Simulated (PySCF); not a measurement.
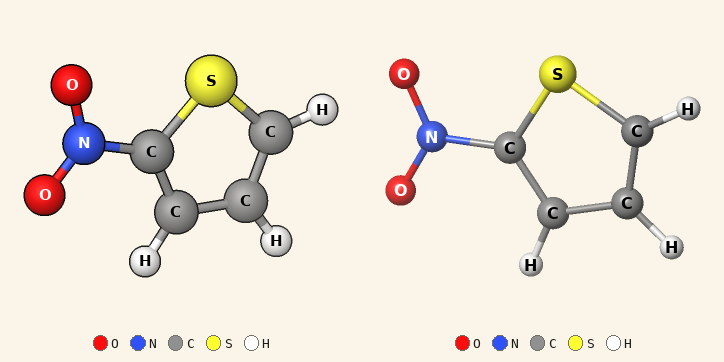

Two views of one molecule.

The geometry was computed by an optimisation with PBE0-D3(BJ)/def2-SVP. No frequency run is at hand to confirm it as a minimum.

What is the molecular formula?

Answer. C₄H₃NO₂S, 11 atoms: 4 carbon, 3 hydrogen, 1 nitrogen, 2 oxygen and 1 sulfur.

Does it have rings?

Answer. Independent rings (smallest set): 1 of 5 members, 1 of them aromatic.

The parts below concern this one geometry. Atoms keep their numbers from picture to picture.

**Shape**

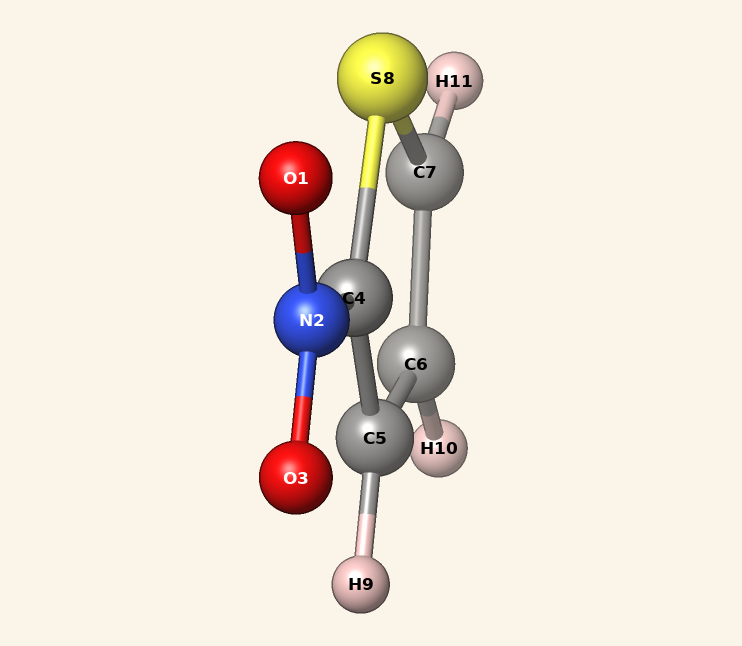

C4 lies behind N2. The molecule seen a little off the N2–C4 bond, N2 in front. Atoms fade into the background with distance from the viewer. No frequency run is at hand to confirm it as a minimum.

What is the torsion angle O1–N2–C4–S8? The sign is positive where the front bond must turn clockwise to cover the back bond.

Answer. 1°, synperiplanar (eclipsed).

**Ring current**

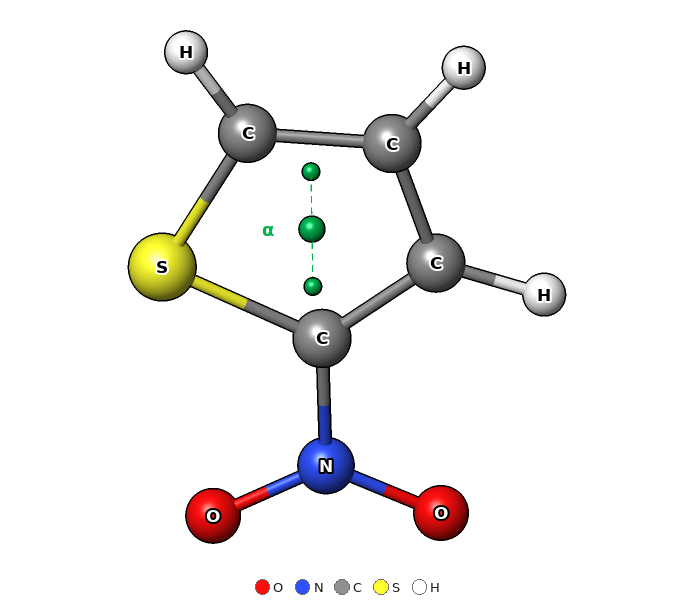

The small points mark where nucleus-independent chemical shifts (NICS) were computed: at the centre of each lettered ring and 1 Å above and below it. No frequency run is at hand to confirm it as a minimum. Method: GIAO PBE0/IGLO-III NMR shielding, non-relativistic, gas phase (PySCF 2.14.0).

Give NICS(0), NICS(1) and the out-of-plane component NICS(1)zz for each ring (means of the two sides).

```csv
ring,members,NICS(0),NICS(1),NICS(1)zz
α,C4S,−12.2,−9.2,−24.5
```

Values in ppm.

What do the values say about the ring currents?

Answer. Ring α: diatropic, as in an aromatic ring. NICS is one index among several.

**Levels of theory compared**

No frequency run is at hand to confirm it as a minimum. Program: PySCF 2.14.0.

Compare HOMO energy (eV) at these levels: PBE0/IGLO-III; PBE0/aug-cc-pVDZ; PBE0/cc-pVDZ; PBE0/cc-pVTZ; PBE0/def2-SVP; PBE0/def2-TZVP.

| level | HOMO energy (eV) |
| --- | --- |
| PBE0/IGLO-III | −7.83 |
| PBE0/aug-cc-pVDZ | −7.85 |
| PBE0/cc-pVDZ | −7.71 |
| PBE0/cc-pVTZ | −7.80 |
| PBE0/def2-SVP | −7.86 |
| PBE0/def2-TZVP | −7.84 |

**NMR shielding**

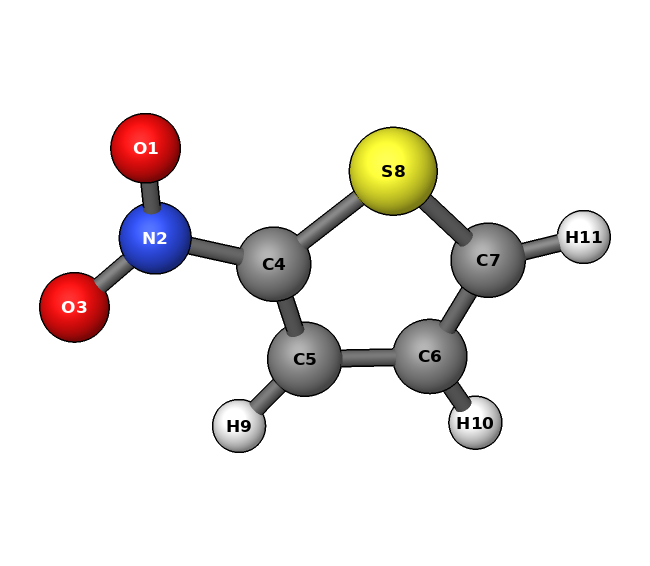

No frequency run is at hand to confirm it as a minimum. Properties computed with GIAO PBE0/def2-SVP NMR shielding, non-relativistic, gas phase (PySCF 2.14.0). Principal shieldings σ11 ≤ σ22 ≤ σ33, span Ω = σ33 − σ11, skew κ = 3(σiso − σ22)/Ω.

Give the shielding tensors of the S atoms.

| atom | σ11 | σ22 | σ33 | σiso | Ω | κ |
| --- | --- | --- | --- | --- | --- | --- |
| S8 | 232.1 | 325.2 | 496.0 | 351.1 | 264.0 | 0.29 |

Shieldings and span in ppm.

Wall time of the runs with 11 atoms in the input: PBE0/def2-SVP NMR shielding, 12 s; PBE0/cc-pVDZ NMR shielding, 13 s; PBE0/aug-cc-pVDZ NMR shielding, 28 s; PBE0/def2-TZVP NMR shielding, 38 s; PBE0/cc-pVTZ NMR shielding, 43 s; PBE0/IGLO-III NMR shielding, 47 s; PBE0-D3(BJ)/def2-SVP geometry optimisation, 83 s. They ran on one thread of Arm Neoverse V1. This isn't a like-for-like benchmark. The hosts were shared with other jobs.
